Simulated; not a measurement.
**SnGe2O3: geometry relaxation (part 1 of 3)**

The run: geometry relaxation of SnGe2O3 (P1, 6 atoms in the cell). Method and program: DFT, PBEsol, plane waves, PAW, no spin polarisation.

The structure was built on a prototype by a generator; it need not be a known phase. Figures and captions count atoms from 1; the log counts them from 0 in places.

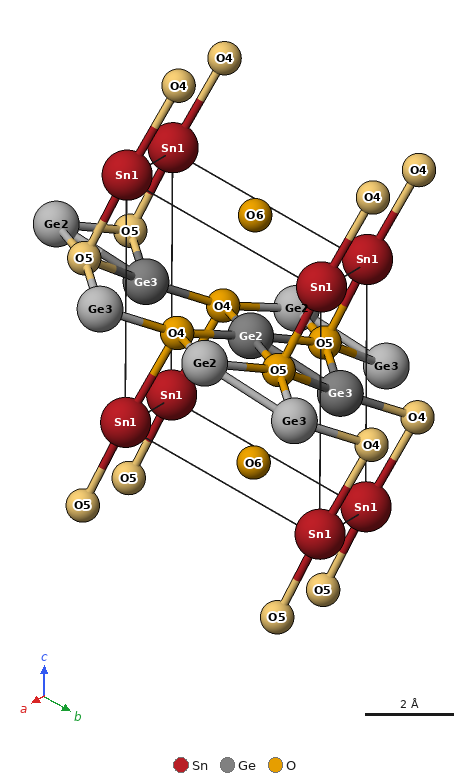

*The structure as given in the input (ball-and-stick view of the cell of the calculation, set on other vectors, seen slightly off an axis; neighbours outside the cell are drawn fainter; atoms are numbered from 1 in the order of the input). An atom can appear more than once, as a periodic image.*

Key numbers

| quantity | value |
| --- | --- |
| outcome | converged |
| space group (tolerance 0.01 Å) | P1 (1) → Cm (8) |
| electrons treated | 60 |
| free energy | −16138.5432 eV |
| Fermi energy | 6.270 eV |
| pressure | 0.00 GPa |
| final volume | 114.77 Å³ |
| largest force (length of the vector) at the end | 0.002 eV/Å |
| final cell | a = 6.432 Å, b = 6.977 Å, c = 3.071 Å, α = 77.33°, β = 89.95°, γ = 120.52° |
| hardware | 2 threads of Arm Neoverse V2, 24 GiB of memory available, shared host |
| wall time | 7.9 min (CPU time 16 min) |
| peak memory | 0.47 GiB |

The input
```yaml
crystal:
  lattice:
    - [2.5855483592, -5.0909285422, -0.1024856147]
    - [2.5851618049, 5.0907276727, 0.0564849293]
    - [-0.0297782417, 0.0534755016, 3.4878850304]
  atoms:
    - { symbol: Sn, position: [-0.0009590347, 0.0134287934, 0.0067254297] }
    - { symbol: Ge, position: [0.4835287058, 0.0234026896, 0.5274037926] }
    - { symbol: Ge, position: [0.0369844488, 0.5384273409, 0.5931412217] }
    - { symbol: O, position: [0.7423365318, 0.2324583216, 0.0245607901] }
    - { symbol: O, position: [0.2244477083, 0.797287741, 0.0408388076] }
    - { symbol: O, position: [0.4565629515, 0.4997350527, 0.4959489927] }
kpoints:
  mp_grid: { grid: [4, 4, 6] }
hamiltonian:
  xc: pbesol
scf:
  occupations: { method: fermi_dirac, width: 0.05 }
relax:
  f_tol: 0.01
  cell: {}
  max_steps: 120
```

Run as:
```bash
dft run input.yaml --threads 2 --pin off --max-ram 2211MiB --backend cpu --events-out ev --progress --plain --runs-dir out
```

What the program printed
```
Engine: dft, aarch64-unknown-linux-gnu
Pseudopotentials: kind: paw
Pseudopotential: Sn, paw, valence charge 14, recommended cutoff 420 eV (normal), Sn.paw
Pseudopotential: Ge, paw, valence charge 14, recommended cutoff 420 eV (normal), Ge.paw
Pseudopotential: O, paw, valence charge 6, recommended cutoff 420 eV (normal), O.paw
Functional definition: PBEsol
  exchange = pbesol_x
  correlation = pbesol_c
Crystal: 6 atoms, lattice volume = 91.783 Å³
Basis set: ecut = 420 eV, 1803 PW (Γ), exchange–correlation on 80×80×48 points (8 copies of the dense FFT grid, shifted against one another)
Bands: 36, of which v1, the nominal top of the filled ones, is band 30 counted from 1 (29 counted from 0)
Symmetry: 1 space group operations
Space group: P1 (ITA 1), of the structure as read, at distance tolerance 4.5e-5 Å
k-points: 52 of 96 (time reversal used)
Non-local potential: Sn, projectors of the file, l = 0: 2, l = 1: 2, l = 2: 2, l = 3: 2
Non-local potential: Ge, projectors of the file, l = 0: 2, l = 1: 2, l = 2: 3, l = 3: 1
Non-local potential: O, projectors of the file, l = 0: 2, l = 1: 2, l = 2: 1
PAW form: soft (Blöchl's): semilocal exchange-correlation on the pseudo side does not see the compensation charge
PAW frozen core: Sn, regenerated for the run's functional, and the local potential with it (the file was generated under x = pbe(κ = 0.804, μ = 0.2195149727645171), c = pbe(β = 0.06672455060314922))
PAW frozen core: Ge, regenerated for the run's functional, and the local potential with it (the file was generated under x = pbe(κ = 0.804, μ = 0.2195149727645171), c = pbe(β = 0.06672455060314922))
PAW frozen core: O, regenerated for the run's functional, and the local potential with it (the file was generated under x = pbe(κ = 0.804, μ = 0.2195149727645171), c = pbe(β = 0.06672455060314922))
PAW one-centre angular grid: Sn, 590 points (default); XC on 64 Gauss nodes
PAW one-centre angular grid: Ge, 590 points (default); XC on 64 Gauss nodes
PAW one-centre angular grid: O, 110 points (default); XC on 64 Gauss nodes
Initial density: superposition of atomic densities (neutral atoms: chi_scale 0, normalization atom), corrected by the library's trained network
Initial wavefunctions: pseudopotential atomic-orbital guess
Functional: x = pbesol(κ = 0.804, μ = 0.12345679012345678), c = pbesol(β = 0.046)
SCF iter   1: F=—  HF=-16132.983991 eV  |F-HF|=—  |Δ(HF+E_count)|=         —  Δρ=2.24e-2  dr2=5.68e-1  ethr=1.77e-3  ⟨swp⟩=6.2  Hψ=7598  notcnv=0  defer=1
preconditioner: auto → LDOS  [metal: Δε(μ)=0.077 eV  Ē_g=18.334 eV  σ=0.050 eV  W_gap=0.36  n_scr=28 (ndim 8)  ℏωp=30.0 eV  f_vac=0.021  D(μ)=1.03/eV (n_scr^D=6)  β→1.0]
SCF iter   2: F=—  HF=-16133.008981 eV  |F-HF|=—  |Δ(HF+E_count)|=   2.50e-2  Δρ=2.67e-2  dr2=6.58e-1  ethr=9.46e-4  ⟨swp⟩=2.1  Hψ=3244  notcnv=0  defer=50
SCF iter   3: F=—  HF=-16132.906990 eV  |F-HF|=—  |Δ(HF+E_count)|=   1.02e-1  Δρ=6.22e-3  dr2=3.50e-2  ethr=9.46e-4  ⟨swp⟩=2.0  Hψ=2334  notcnv=0  defer=50
SCF iter   4: F=—  HF=-16132.902743 eV  |F-HF|=—  |Δ(HF+E_count)|=   4.25e-3  Δρ=5.84e-4  dr2=5.22e-4  ethr=5.83e-5  ⟨swp⟩=2.0  Hψ=2685  notcnv=0  defer=50
SCF iter   5: F=—  HF=-16132.902669 eV  |F-HF|=—  |Δ(HF+E_count)|=   7.39e-5  Δρ=1.78e-4  dr2=3.54e-5  ethr=8.70e-7  ⟨swp⟩=2.1  Hψ=3436  notcnv=0  defer=50
SCF iter   6: F=—  HF=-16132.902642 eV  |F-HF|=—  |Δ(HF+E_count)|=   2.70e-5  Δρ=4.47e-5  dr2=2.26e-6  ethr=5.90e-8  ⟨swp⟩=2.0  Hψ=2873  notcnv=0  defer=50
SCF iter   7: F=—  HF=-16132.902642 eV  |F-HF|=—  |Δ(HF+E_count)|=   3.92e-7  Δρ=1.16e-5  dr2=1.76e-7  ethr=3.77e-9  ⟨swp⟩=2.0  Hψ=3381  notcnv=0  defer=50
SCF iter   8: F=-16132.902642 eV  HF=-16132.902642 eV  |F-HF|=4.09e-9  |Δ(HF+E_count)|=   4.79e-8  Δρ=3.18e-6  dr2=8.21e-9  ethr=1.67e-10  ⟨swp⟩=4.7  Hψ=6162  notcnv=0
SCF 1 converged in 8 iterations: F = -16132.902642 eV  dr2 = 8.21e-9
  greatest PAW one-centre occupation: 0.999 electrons in one spin orbital (limit 2), on the Ge atom at site 1 (counted from 0), in its partial waves of l = 2
relax step   1: F+E_penalty+E_count = -16132.90264190 eV  Δ(F+E_penalty+E_count) = +0.000e0 eV  max|allowed force component| = 2.550e0 eV/Å  Δτ_max = 0.0000 Å  P = +1.691 GPa  Ω = 91.783 Å³  (8 SCF iters, dr2 threshold 1.00e-7 eV, accepted)
Crystal: 6 atoms, lattice volume = 92.068 Å³
Initial density: handed on by an earlier stage of this run
Initial wavefunctions: those handed on with the density
iter 1 solved again at ethr=2.31e-4 eV; its pass at ethr=3.10e-3 eV (dr2=1.39e-1 eV) is discarded
SCF iter   1: F=—  HF=-16133.636417 eV  |F-HF|=—  |Δ(HF+E_count)|=         —  Δρ=1.72e-2  dr2=1.35e-1  ethr=2.31e-4  ⟨swp⟩=1.3  Hψ=9177  notcnv=0
preconditioner: auto → LDOS  [insulator: Δε(μ)=0.116 eV  Ē_g=18.449 eV  σ=0.050 eV  W_gap=0.50  n_scr=28 (ndim 8)  ℏωp=30.0 eV  f_vac=0.028  D(μ)=1.12/eV (n_scr^D=6)  ε∞_Penn≈3.6  β→1.0]
SCF iter   2: F=—  HF=-16133.627993 eV  |F-HF|=—  |Δ(HF+E_count)|=   8.42e-3  Δρ=7.53e-3  dr2=6.08e-2  ethr=2.25e-4  ⟨swp⟩=3.0  Hψ=3980  notcnv=0
SCF iter   3: F=—  HF=-16133.610493 eV  |F-HF|=—  |Δ(HF+E_count)|=   1.75e-2  Δρ=1.72e-3  dr2=4.25e-3  ethr=1.01e-4  ⟨swp⟩=2.1  Hψ=3711  notcnv=0  defer=11
SCF iter   4: F=—  HF=-16133.609489 eV  |F-HF|=—  |Δ(HF+E_count)|=   1.00e-3  Δρ=4.13e-4  dr2=1.69e-4  ethr=7.08e-6  ⟨swp⟩=2.1  Hψ=3077  notcnv=0  defer=11
SCF iter   5: F=—  HF=-16133.609471 eV  |F-HF|=—  |Δ(HF+E_count)|=   1.83e-5  Δρ=1.29e-4  dr2=1.78e-5  ethr=2.81e-7  ⟨swp⟩=2.0  Hψ=2896  notcnv=0  defer=11
SCF iter   6: F=-16133.609468 eV  HF=-16133.609468 eV  |F-HF|=5.08e-8  |Δ(HF+E_count)|=   2.83e-6  Δρ=3.45e-5  dr2=5.94e-7  ethr=1.00e-9  ⟨swp⟩=3.8  Hψ=7840  notcnv=0
SCF 2 converged in 6 iterations: F = -16133.609468 eV  dr2 = 5.94e-7
relax step   2: F+E_penalty+E_count = -16133.60946781 eV  Δ(F+E_penalty+E_count) = -7.068e-1 eV  max|allowed force component| = 1.820e0 eV/Å  Δτ_max = 0.1948 Å  P = +1.352 GPa  Ω = 92.068 Å³  energy of the carried Pulay correction = -7.971e-4 eV  (6 SCF iters, dr2 threshold 6.00e-7 eV, accepted)
[... from here on the SCF iterations and repeated set-up lines of each step are left out, up to the last step ...]
SCF 3 converged in 6 iterations: F = -16134.271051 eV  dr2 = 4.70e-7
relax step   3: F+E_penalty+E_count = -16134.27105126 eV  Δ(F+E_penalty+E_count) = -6.616e-1 eV  max|allowed force component| = 2.061e0 eV/Å  Δτ_max = 0.1949 Å  P = +1.289 GPa  Ω = 93.222 Å³  energy of the carried Pulay correction = -4.008e-3 eV  (6 SCF iters, dr2 threshold 6.00e-7 eV, accepted)
SCF 4 converged in 10 iterations: F = -16134.893374 eV  dr2 = 4.37e-7
relax step   4: F+E_penalty+E_count = -16134.89337369 eV  Δ(F+E_penalty+E_count) = -6.223e-1 eV  max|allowed force component| = 1.791e0 eV/Å  Δτ_max = 0.1993 Å  P = +1.374 GPa  Ω = 94.803 Å³  energy of the carried Pulay correction = -8.341e-3 eV  (10 SCF iters, dr2 threshold 6.00e-7 eV, accepted)
SCF 5 converged in 9 iterations: F = -16135.455192 eV  dr2 = 1.67e-7
relax step   5: F+E_penalty+E_count = -16135.45519218 eV  Δ(F+E_penalty+E_count) = -5.618e-1 eV  max|allowed force component| = 1.138e0 eV/Å  Δτ_max = 0.1968 Å  P = +1.972 GPa  Ω = 96.290 Å³  energy of the carried Pulay correction = -1.235e-2 eV  (9 SCF iters, dr2 threshold 6.00e-7 eV, accepted)
SCF 6 converged in 9 iterations: F = -16135.982137 eV  dr2 = 1.75e-7
relax step   6: F+E_penalty+E_count = -16135.98213675 eV  Δ(F+E_penalty+E_count) = -5.269e-1 eV  max|allowed force component| = 8.286e-1 eV/Å  Δτ_max = 0.2000 Å  P = +0.351 GPa  Ω = 98.762 Å³  energy of the carried Pulay correction = -1.888e-2 eV  (9 SCF iters, dr2 threshold 6.00e-7 eV, accepted)
SCF 7 converged in 9 iterations: F = -16136.497813 eV  dr2 = 1.48e-7
relax step   7: F+E_penalty+E_count = -16136.49781283 eV  Δ(F+E_penalty+E_count) = -5.157e-1 eV  max|allowed force component| = 5.317e-1 eV/Å  Δτ_max = 0.1970 Å  P = -0.208 GPa  Ω = 99.788 Å³  energy of the carried Pulay correction = -2.154e-2 eV  (9 SCF iters, dr2 threshold 6.00e-7 eV, accepted)
SCF 8 converged in 8 iterations: F = -16136.741641 eV  dr2 = 4.65e-7
relax step   8: F+E_penalty+E_count = -16136.74164060 eV  Δ(F+E_penalty+E_count) = -2.438e-1 eV  max|allowed force component| = 5.727e-1 eV/Å  Δτ_max = 0.1968 Å  P = -1.059 GPa  Ω = 100.452 Å³  energy of the carried Pulay correction = -2.324e-2 eV  (8 SCF iters, dr2 threshold 6.00e-7 eV, accepted)
SCF 9 converged in 9 iterations: F = -16136.920124 eV  dr2 = 9.43e-8
relax step   9: F+E_penalty+E_count = -16136.92012437 eV  Δ(F+E_penalty+E_count) = -1.785e-1 eV  max|allowed force component| = 7.265e-1 eV/Å  Δτ_max = 0.2000 Å  P = +1.126 GPa  Ω = 100.332 Å³  energy of the carried Pulay correction = -2.293e-2 eV  (9 SCF iters, dr2 threshold 6.00e-7 eV, accepted)
SCF 10 converged in 9 iterations: F = -16137.115503 eV  dr2 = 9.86e-8
relax step  10: F+E_penalty+E_count = -16137.11550279 eV  Δ(F+E_penalty+E_count) = -1.954e-1 eV  max|allowed force component| = 7.351e-1 eV/Å  Δτ_max = 0.1943 Å  P = +0.668 GPa  Ω = 100.360 Å³  energy of the carried Pulay correction = -2.301e-2 eV  (9 SCF iters, dr2 threshold 6.00e-7 eV, accepted)
SCF 11 converged in 9 iterations: F = -16137.331675 eV  dr2 = 3.67e-8
relax step  11: F+E_penalty+E_count = -16137.33167499 eV  Δ(F+E_penalty+E_count) = -2.162e-1 eV  max|allowed force component| = 3.389e-1 eV/Å  Δτ_max = 0.1978 Å  P = -0.678 GPa  Ω = 99.651 Å³  energy of the carried Pulay correction = -2.118e-2 eV  (9 SCF iters, dr2 threshold 6.00e-7 eV, accepted)
SCF 12 converged in 8 iterations: F = -16137.495345 eV  dr2 = 4.36e-7
relax step  12: F+E_penalty+E_count = -16137.49534467 eV  Δ(F+E_penalty+E_count) = -1.637e-1 eV  max|allowed force component| = 5.370e-1 eV/Å  Δτ_max = 0.1952 Å  P = -0.445 GPa  Ω = 98.741 Å³  energy of the carried Pulay correction = -1.882e-2 eV  (8 SCF iters, dr2 threshold 6.00e-7 eV, accepted)
SCF 13 converged in 9 iterations: F = -16137.661700 eV  dr2 = 7.03e-8
relax step  13: F+E_penalty+E_count = -16137.66170009 eV  Δ(F+E_penalty+E_count) = -1.664e-1 eV  max|allowed force component| = 4.963e-1 eV/Å  Δτ_max = 0.1697 Å  P = +0.633 GPa  Ω = 93.637 Å³  energy of the carried Pulay correction = -5.151e-3 eV  (9 SCF iters, dr2 threshold 6.00e-7 eV, accepted)
SCF 14 converged in 7 iterations: F = -16137.719873 eV  dr2 = 1.51e-7
relax step  14: F+E_penalty+E_count = -16137.71987308 eV  Δ(F+E_penalty+E_count) = -5.817e-2 eV  max|allowed force component| = 5.379e-1 eV/Å  Δτ_max = 0.1945 Å  P = -0.390 GPa  Ω = 89.796 Å³  energy of the carried Pulay correction = +5.641e-3 eV  (7 SCF iters, dr2 threshold 6.00e-7 eV, accepted)
SCF 15 converged in 9 iterations: F = -16137.847073 eV  dr2 = 1.26e-8
relax step  15: F+E_penalty+E_count = -16137.84707350 eV  Δ(F+E_penalty+E_count) = -1.272e-1 eV  max|allowed force component| = 5.284e-1 eV/Å  Δτ_max = 0.1338 Å  P = +1.846 GPa  Ω = 88.831 Å³  energy of the carried Pulay correction = +8.425e-3 eV  (9 SCF iters, dr2 threshold 6.00e-7 eV, accepted)
SCF 16 converged in 8 iterations: F = -16137.896071 eV  dr2 = 6.89e-8
relax step  16: F+E_penalty+E_count = -16137.89607104 eV  Δ(F+E_penalty+E_count) = -4.900e-2 eV  max|allowed force component| = 3.191e-1 eV/Å  Δτ_max = 0.1125 Å  P = +1.343 GPa  Ω = 89.901 Å³  energy of the carried Pulay correction = +5.338e-3 eV  (8 SCF iters, dr2 threshold 6.00e-7 eV, accepted)
SCF 17 converged in 7 iterations: F = -16137.925401 eV  dr2 = 4.08e-7
relax step  17: F+E_penalty+E_count = -16137.92540102 eV  Δ(F+E_penalty+E_count) = -2.933e-2 eV  max|allowed force component| = 2.279e-1 eV/Å  Δτ_max = 0.0710 Å  P = +0.819 GPa  Ω = 90.565 Å³  energy of the carried Pulay correction = +3.443e-3 eV  (7 SCF iters, dr2 threshold 6.00e-7 eV, accepted)
SCF 18 converged in 9 iterations: F = -16137.946526 eV  dr2 = 4.31e-8
relax step  18: F+E_penalty+E_count = -16137.94652634 eV  Δ(F+E_penalty+E_count) = -2.113e-2 eV  max|allowed force component| = 1.387e-1 eV/Å  Δτ_max = 0.1439 Å  P = -0.589 GPa  Ω = 94.609 Å³  energy of the carried Pulay correction = -7.814e-3 eV  (9 SCF iters, dr2 threshold 6.00e-7 eV, accepted)
SCF 19 converged in 8 iterations: F = -16137.948195 eV  dr2 = 1.50e-7
relax step  19: F+E_penalty+E_count = -16137.94819539 eV  Δ(F+E_penalty+E_count) = -1.669e-3 eV  max|allowed force component| = 1.696e-1 eV/Å  Δτ_max = 0.0965 Å  P = +0.844 GPa  Ω = 94.208 Å³  energy of the carried Pulay correction = -6.718e-3 eV  (8 SCF iters, dr2 threshold 6.00e-7 eV, accepted)
SCF 20 converged in 7 iterations: F = -16137.958307 eV  dr2 = 1.54e-7
relax step  20: F+E_penalty+E_count = -16137.95830716 eV  Δ(F+E_penalty+E_count) = -1.011e-2 eV  max|allowed force component| = 1.247e-1 eV/Å  Δτ_max = 0.0497 Å  P = -0.343 GPa  Ω = 94.646 Å³  energy of the carried Pulay correction = -7.913e-3 eV  (7 SCF iters, dr2 threshold 6.00e-7 eV, accepted)
SCF 21 converged in 6 iterations: F = -16137.959646 eV  dr2 = 2.60e-7
relax step  21: F+E_penalty+E_count = -16137.95964577 eV  Δ(F+E_penalty+E_count) = -1.339e-3 eV  max|allowed force component| = 5.186e-2 eV/Å  Δτ_max = 0.0211 Å  P = -0.059 GPa  Ω = 95.060 Å³  energy of the carried Pulay correction = -9.039e-3 eV  (6 SCF iters, dr2 threshold 6.00e-7 eV, accepted)
SCF 22 converged in 7 iterations: F = -16137.959944 eV  dr2 = 6.62e-8
relax step  22: F+E_penalty+E_count = -16137.95994366 eV  Δ(F+E_penalty+E_count) = -2.979e-4 eV  max|allowed force component| = 4.043e-2 eV/Å  Δτ_max = 0.0248 Å  P = -0.033 GPa  Ω = 95.354 Å³  energy of the carried Pulay correction = -9.833e-3 eV  (7 SCF iters, dr2 threshold 1.68e-7 eV, accepted)
SCF 23 converged in 6 iterations: F = -16137.960503 eV  dr2 = 1.02e-8
relax step  23: F+E_penalty+E_count = -16137.96050335 eV  Δ(F+E_penalty+E_count) = -5.597e-4 eV  max|allowed force component| = 1.890e-2 eV/Å  Δτ_max = 0.0051 Å  P = +0.011 GPa  Ω = 95.232 Å³  energy of the carried Pulay correction = -9.503e-3 eV  (6 SCF iters, dr2 threshold 1.02e-7 eV, accepted)
SCF 24 converged in 5 iterations: F = -16137.960483 eV  dr2 = 1.35e-8
relax step  24: F+E_penalty+E_count = -16137.96048328 eV  Δ(F+E_penalty+E_count) = +2.007e-5 eV  max|allowed force component| = 1.008e-2 eV/Å  Δτ_max = 0.0023 Å  P = -0.011 GPa  Ω = 95.262 Å³  energy of the carried Pulay correction = -9.585e-3 eV  (5 SCF iters, dr2 threshold 2.23e-8 eV, accepted)
SCF 25 converged in 6 iterations: F = -16137.960555 eV  dr2 = 4.05e-9
```
